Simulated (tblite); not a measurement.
Geometry relaxation of C$_{6}$H$_{12}$FNSi (part 1 of 2)

C$_{6}$H$_{12}$FNSi, SMILES C=CCN([SiH3])[C@H]1C[C@@H]1F, computed with GFN2-xTB geometry optimisation, gas phase (tblite 0.8.0).

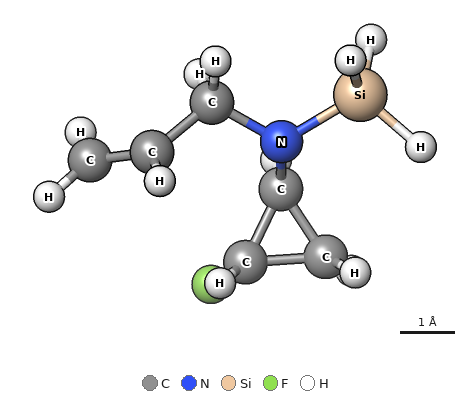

Figure 1. The structure as given in the input (ball-and-stick view, seen at a tilt). Bond lengths as drawn: C–C 1.34 to 1.51 Å, C–F 1.38 Å, C–H 1.07 to 1.09 Å, C–N 1.49 Å, H–Si 1.48 to 1.49 Å and N–Si 1.75 Å.

Results in brief

- outcome: converged
- total energy: −770.6185 eV
- hardware: 1 CPU thread, shared host
- wall time: 0.95 s
- peak memory: 0.82 GiB

Input
```
{"job": {"xc": "GFN2-xTB", "basis": "xTB", "kind": "relax"}, "charge": 0, "multiplicity": 1}
C      2.709000     1.162000     0.058700
C      1.776700     0.547700     0.801200
C      1.159500    -0.780600     0.472000
N     -0.327600    -0.695300     0.399100
Si    -1.239900    -2.104400     0.897300
C     -0.764800     0.061700    -0.809400
C     -2.065200     0.829400    -0.795600
C     -0.768100     1.572400    -0.824400
F     -0.435300     2.185300    -2.018300
H      3.042400     0.746000    -0.876200
H      3.114600     2.116400     0.367100
H      1.460300     0.998300     1.746400
H      1.546900    -1.181100    -0.460000
H      1.474500    -1.469700     1.257800
H     -2.673400    -1.719900     0.984400
H     -0.728400    -2.554700     2.216300
H     -1.027300    -3.145900    -0.134900
H     -0.497300    -0.418000    -1.752100
H     -2.638500     0.883900     0.131400
H     -2.658700     0.824800    -1.688400
H     -0.468500     2.158700     0.027100
```

The first line tells a small driver script what to run in tblite; the rest is the geometry in Å.

Launch command:
```bash
OMP_NUM_THREADS=1 python <driver script> task.json out
```

The program's output
```
step      E/eV     max force
  0    -770.38864    1.457
  1    -770.45845    1.064
  2    -770.49276    0.507
  3    -770.52058    0.441
  4    -770.54644    0.229
  5    -770.55428    0.225
  6    -770.56742    0.203
  7    -770.57312    0.187
  8    -770.57800    0.151
  9    -770.58128    0.126
 10    -770.58457    0.114
 11    -770.58724    0.127
 12    -770.58969    0.120
 13    -770.59197    0.123
 14    -770.59394    0.113
 15    -770.59538    0.089
 16    -770.59647    0.085
 17    -770.59747    0.081
 18    -770.59850    0.089
 19    -770.59955    0.084
 20    -770.60061    0.077
 21    -770.60169    0.082
 22    -770.60278    0.095
 23    -770.60381    0.089
 24    -770.60477    0.069
 25    -770.60572    0.071
 26    -770.60667    0.087
 27    -770.60753    0.090
 28    -770.60823    0.062
 29    -770.60880    0.056
 30    -770.60930    0.057
 31    -770.60972    0.057
 32    -770.61006    0.045
 33    -770.61038    0.042
 34    -770.61070    0.038
 35    -770.61070    0.037
 36    -770.61085    0.031
 37    -770.61107    0.045
 38    -770.61115    0.038
 39    -770.61129    0.048
 40    -770.61156    0.042
 41    -770.61169    0.037
 42    -770.61187    0.034
 43    -770.61200    0.028
 44    -770.61215    0.028
 45    -770.61228    0.027
 46    -770.61240    0.030
 47    -770.61253    0.028
 48    -770.61269    0.031
 49    -770.61286    0.032
 50    -770.61302    0.032
 51    -770.61316    0.030
 52    -770.61331    0.029
 53    -770.61347    0.030
 54    -770.61364    0.030
 55    -770.61379    0.032
 56    -770.61396    0.035
 57    -770.61419    0.039
 58    -770.61446    0.042
 59    -770.61470    0.036
 60    -770.61489    0.029
 61    -770.61507    0.033
 62    -770.61526    0.034
 63    -770.61547    0.032
 64    -770.61567    0.031
 65    -770.61585    0.030
 66    -770.61603    0.030
 67    -770.61621    0.031
 68    -770.61640    0.032
 69    -770.61658    0.027
 70    -770.61677    0.033
 71    -770.61697    0.036
 72    -770.61713    0.027
 73    -770.61721    0.016
 74    -770.61726    0.013
 75    -770.61730    0.020
 76    -770.61736    0.023
 77    -770.61742    0.019
 78    -770.61748    0.021
 79    -770.61753    0.020
 80    -770.61758    0.016
 81    -770.61762    0.015
 82    -770.61767    0.015
 83    -770.61770    0.011
 84    -770.61771    0.008
 85    -770.61773    0.007
 86    -770.61774    0.009
 87    -770.61776    0.011
 88    -770.61777    0.010
 89    -770.61778    0.009
 90    -770.61779    0.008
 91    -770.61781    0.010
 92    -770.61782    0.008
 93    -770.61783    0.006
 94    -770.61784    0.006
 95    -770.61785    0.007
 96    -770.61786    0.008
 97    -770.61787    0.006
 98    -770.61787    0.005
 99    -770.61788    0.005
100    -770.61788    0.006
101    -770.61789    0.007
102    -770.61789    0.006
103    -770.61790    0.005
104    -770.61791    0.006
105    -770.61791    0.006
106    -770.61792    0.008
107    -770.61793    0.008
108    -770.61794    0.006
109    -770.61795    0.008
110    -770.61796    0.007
111    -770.61797    0.008
112    -770.61798    0.009
113    -770.61800    0.010
114    -770.61803    0.014
115    -770.61808    0.017
116    -770.61813    0.015
117    -770.61818    0.014
118    -770.61822    0.012
119    -770.61824    0.012
120    -770.61827    0.014
121    -770.61829    0.011
122    -770.61831    0.012
123    -770.61833    0.009
124    -770.61834    0.008
125    -770.61835    0.007
126    -770.61836    0.007
127    -770.61837    0.006
128    -770.61838    0.007
129    -770.61839    0.007
130    -770.61840    0.007
131    -770.61841    0.007
132    -770.61842    0.007
133    -770.61842    0.008
134    -770.61843    0.007
135    -770.61844    0.007
136    -770.61846    0.008
137    -770.61847    0.009
138    -770.61848    0.009
139    -770.61849    0.006
140    -770.61850    0.005
141    -770.61850    0.006
142    -770.61851    0.005
143    -770.61851    0.005
144    -770.61852    0.005
145    -770.61853    0.005
146    -770.61853    0.006
147    -770.61854    0.006
148    -770.61854    0.005
149    -770.61855    0.003
```

Trajectory as extended XYZ (Å, eV, eV/Å), 12 frames, from step=0 to step=149
```
21
Properties=species:S:1:pos:R:3:forces:R:3 step=0 energy=-770.38864
C     2.7090    1.1620    0.0587   -0.9920  -0.3770   0.7300
C     1.7767    0.5477    0.8012    0.7600   0.6190  -0.4440
C     1.1595   -0.7806    0.4720   -0.7130   0.4390   0.1450
N    -0.3276   -0.6953    0.3991    0.2680   0.5460  -0.9020
Si   -1.2399   -2.1044    0.8973    0.0080   0.3260  -0.1790
C    -0.7648    0.0617   -0.8094    0.2380  -0.4900   1.3510
C    -2.0652    0.8294   -0.7956    0.1350  -0.1120   0.5440
C    -0.7681    1.5724   -0.8244   -0.1060  -0.4020  -0.4590
F    -0.4353    2.1853   -2.0183    0.0070  -0.1940   0.5680
H     3.0424    0.7460   -0.8762    0.0570   0.0470   0.0210
H     3.1146    2.1164    0.3671    0.0250  -0.2150  -0.1330
H     1.4603    0.9983    1.7464   -0.0020  -0.2180  -0.3670
H     1.5469   -1.1811   -0.4600    0.1600   0.0580  -0.3680
H     1.4745   -1.4697    1.2578   -0.3970  -0.1210   0.1190
H    -2.6734   -1.7199    0.9844    0.4750  -0.0710  -0.0700
H    -0.7284   -2.5547    2.2163   -0.0660   0.2090  -0.3960
H    -1.0273   -3.1459   -0.1349   -0.1660  -0.0590   0.2390
H    -0.4973   -0.4180   -1.7521   -0.0080   0.0920   0.1370
H    -2.6385    0.8839    0.1314    0.2500  -0.1060  -0.3450
H    -2.6587    0.8248   -1.6884   -0.1260  -0.0460  -0.1760
H    -0.4685    2.1587    0.0271    0.1920   0.0750  -0.0120
21
Properties=species:S:1:pos:R:3:forces:R:3 step=13 energy=-770.59197
C     2.6800    1.1639    0.0638   -0.0090   0.0210  -0.0340
C     1.7635    0.5622    0.7976   -0.0550   0.0560   0.0170
C     1.1319   -0.7517    0.4572    0.0290  -0.0080  -0.0030
N    -0.3195   -0.6845    0.3707    0.0140   0.0220   0.0400
Si   -1.2286   -2.0783    0.8490   -0.0120   0.0090   0.0010
C    -0.7557    0.0462   -0.7709    0.0230  -0.0630  -0.0100
C    -2.0534    0.8015   -0.7648   -0.0010  -0.0310  -0.0020
C    -0.7558    1.5424   -0.7965   -0.0310  -0.0070   0.0100
F    -0.3912    2.1455   -1.9668    0.0000   0.0270   0.0240
H     3.0258    0.7447   -0.8665    0.0110  -0.0320  -0.0050
H     3.1246    2.1024    0.3503   -0.0280  -0.0170   0.0210
H     1.4185    1.0022    1.7225   -0.0230   0.0230   0.0420
H     1.5529   -1.1257   -0.4833    0.0490  -0.0350  -0.1060
H     1.3738   -1.4696    1.2423    0.0570  -0.0320   0.0600
H    -2.6236   -1.6540    0.9268    0.0320  -0.0050  -0.0200
H    -0.6743   -2.4555    2.1489   -0.0170   0.0170  -0.0180
H    -1.0927   -3.2063   -0.0916   -0.0520   0.0100   0.0640
H    -0.4865   -0.4075   -1.7229    0.0140  -0.0320  -0.1180
H    -2.6224    0.8367    0.1491    0.0200   0.0160   0.0340
H    -2.6466    0.7721   -1.6636   -0.0360   0.0440  -0.0420
H    -0.4294    2.1302    0.0480    0.0130   0.0170   0.0460
21
Properties=species:S:1:pos:R:3:forces:R:3 step=27 energy=-770.60753
C     2.6658    1.1778    0.0677   -0.0580   0.0040  -0.0080
C     1.7388    0.5748    0.7883    0.0290  -0.0470  -0.0030
C     1.1537   -0.7601    0.4325    0.0060  -0.0090   0.0070
N    -0.2975   -0.7213    0.3199    0.0270  -0.0140  -0.0300
Si   -1.2402   -2.0681    0.8575    0.0300  -0.0070  -0.0190
C    -0.7403    0.0266   -0.8093    0.0070   0.0130  -0.0200
C    -2.0379    0.7850   -0.7641   -0.0090  -0.0160   0.0040
C    -0.7421    1.5258   -0.7796   -0.0080   0.0020   0.0200
F    -0.3907    2.1902   -1.9200    0.0100  -0.0220   0.0160
H     3.0320    0.7386   -0.8462    0.0280   0.0160   0.0060
H     3.0909    2.1280    0.3415   -0.0150  -0.0020   0.0290
H     1.3618    1.0096    1.7051    0.0060   0.0060  -0.0350
H     1.6112   -1.1154   -0.5049   -0.0700  -0.0090   0.0560
H     1.4010   -1.4730    1.2255    0.0060   0.0200  -0.0490
H    -2.6225   -1.6056    0.9059   -0.0090   0.0160   0.0250
H    -0.6881   -2.4052    2.1685   -0.0140   0.0220  -0.0010
H    -1.1768   -3.2546   -0.0143    0.0160   0.0180   0.0170
H    -0.4793   -0.4045   -1.7766    0.0050   0.0080  -0.0210
H    -2.5863    0.7918    0.1634   -0.0200  -0.0020   0.0000
H    -2.6483    0.8030   -1.6532    0.0090  -0.0080  -0.0020
H    -0.4140    2.0735    0.0919    0.0250   0.0120   0.0080
21
Properties=species:S:1:pos:R:3:forces:R:3 step=40 energy=-770.61156
C     2.6593    1.1835    0.0670    0.0070   0.0230  -0.0250
C     1.7347    0.5658    0.7760   -0.0140  -0.0340   0.0210
C     1.1578   -0.7708    0.4186    0.0020  -0.0170  -0.0030
N    -0.2919   -0.7336    0.3014   -0.0020  -0.0010  -0.0060
Si   -1.2431   -2.0616    0.8640    0.0080  -0.0130   0.0080
C    -0.7349    0.0241   -0.8200   -0.0090   0.0050  -0.0150
C    -2.0338    0.7798   -0.7650   -0.0020   0.0050   0.0020
C    -0.7387    1.5224   -0.7694    0.0050   0.0040   0.0040
F    -0.3865    2.1991   -1.9019    0.0060  -0.0010   0.0010
H     3.0506    0.7558   -0.8412    0.0130   0.0000  -0.0100
H     3.0635    2.1383    0.3549    0.0040   0.0120   0.0150
H     1.3437    1.0024    1.6855   -0.0080  -0.0060   0.0010
H     1.6145   -1.1286   -0.5162   -0.0250   0.0000   0.0160
H     1.4044   -1.4816    1.2121    0.0070  -0.0040  -0.0210
H    -2.6224   -1.5878    0.9193    0.0050   0.0000   0.0040
H    -0.6978   -2.3767    2.1836    0.0000   0.0130  -0.0070
H    -1.1845   -3.2620    0.0117    0.0040   0.0170   0.0180
H    -0.4733   -0.3925   -1.7935    0.0110  -0.0060  -0.0080
H    -2.5845    0.7723    0.1612   -0.0130   0.0020  -0.0070
H    -2.6417    0.8106   -1.6558    0.0080  -0.0080   0.0040
H    -0.4042    2.0580    0.1073   -0.0060   0.0110   0.0090
21
Properties=species:S:1:pos:R:3:forces:R:3 step=54 energy=-770.61364
C     2.6573    1.1843    0.0723   -0.0070   0.0010  -0.0040
C     1.7384    0.5451    0.7710   -0.0090   0.0270  -0.0080
C     1.1569   -0.7853    0.3993    0.0100   0.0170   0.0040
N    -0.2937   -0.7330    0.3001    0.0070   0.0050  -0.0070
Si   -1.2406   -2.0547    0.8822   -0.0050   0.0200   0.0060
C    -0.7349    0.0297   -0.8181    0.0150  -0.0040  -0.0130
C    -2.0352    0.7818   -0.7773    0.0010  -0.0120   0.0000
C    -0.7418    1.5284   -0.7651    0.0000  -0.0070   0.0020
F    -0.3749    2.2059   -1.8927   -0.0040   0.0010   0.0040
H     3.0609    0.7770   -0.8406   -0.0060   0.0020   0.0130
H     3.0463    2.1408    0.3797    0.0040  -0.0260  -0.0040
H     1.3383    0.9722    1.6814    0.0040  -0.0180   0.0100
H     1.5955   -1.1345   -0.5459    0.0110   0.0120  -0.0130
H     1.4098   -1.5094    1.1776    0.0070  -0.0110   0.0040
H    -2.6210   -1.5848    0.9385    0.0040  -0.0010  -0.0040
H    -0.6876   -2.3437    2.2038   -0.0010  -0.0030   0.0130
H    -1.1720   -3.2633    0.0455   -0.0090  -0.0120   0.0070
H    -0.4616   -0.3804   -1.7911    0.0080  -0.0140  -0.0190
H    -2.5998    0.7727    0.1401   -0.0110   0.0040   0.0030
H    -2.6294    0.8032   -1.6771   -0.0070   0.0200  -0.0010
H    -0.4198    2.0650    0.1160   -0.0110   0.0000   0.0060
```

Hardware: one thread of Arm Neoverse V2. The machine was shared with other jobs.
